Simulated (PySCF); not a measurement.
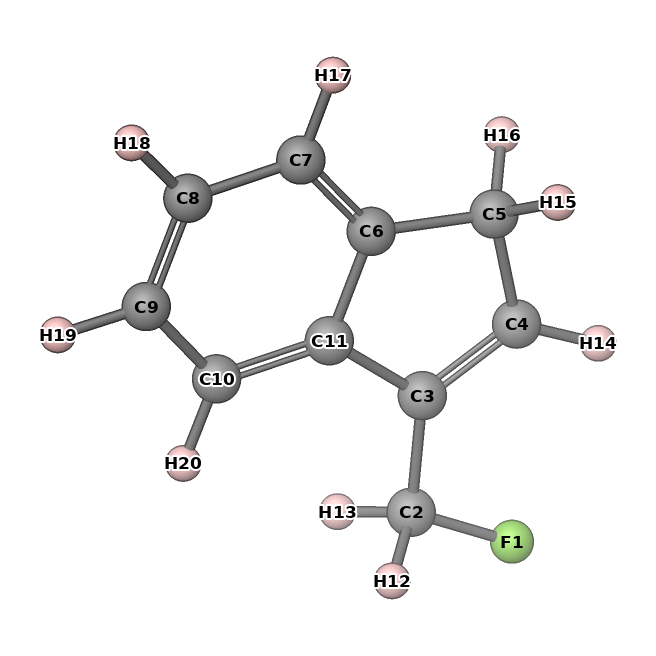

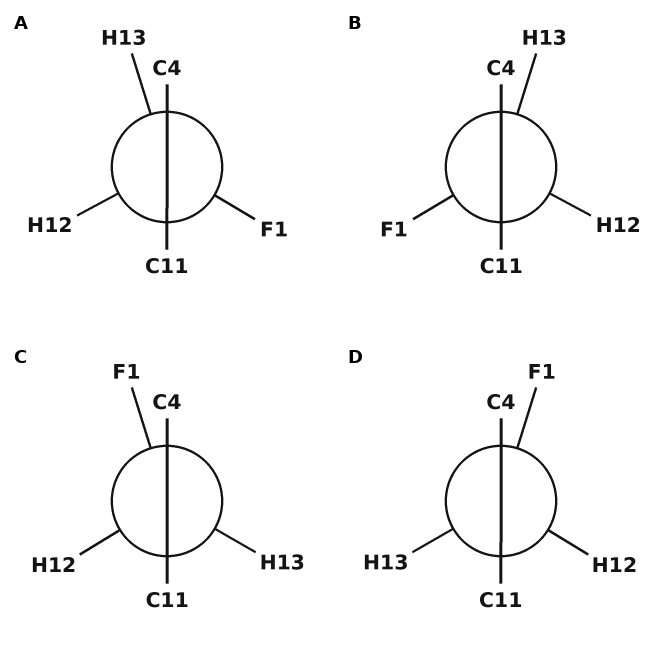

Atoms fade into the background with distance from the viewer. Bonds that would overlap in a projection are set slightly apart. The computed structure is the end point of a PBE0-D3(BJ)/def2-SVP optimisation. No frequency run is at hand to confirm it as a minimum.

**Which Newman projection shows the view along C3–C2, with C3 in front?**

D. The torsion angle C4–C3–C2–F1 is 1°, synperiplanar (eclipsed).

The PBE0-D3(BJ)/def2-SVP geometry optimisation behind this (20 atoms in its input) took 2.8 min of wall time on one thread of Arm Neoverse V2, with a peak memory of 0.91 GiB. The host was shared with other jobs, which can slow a run.
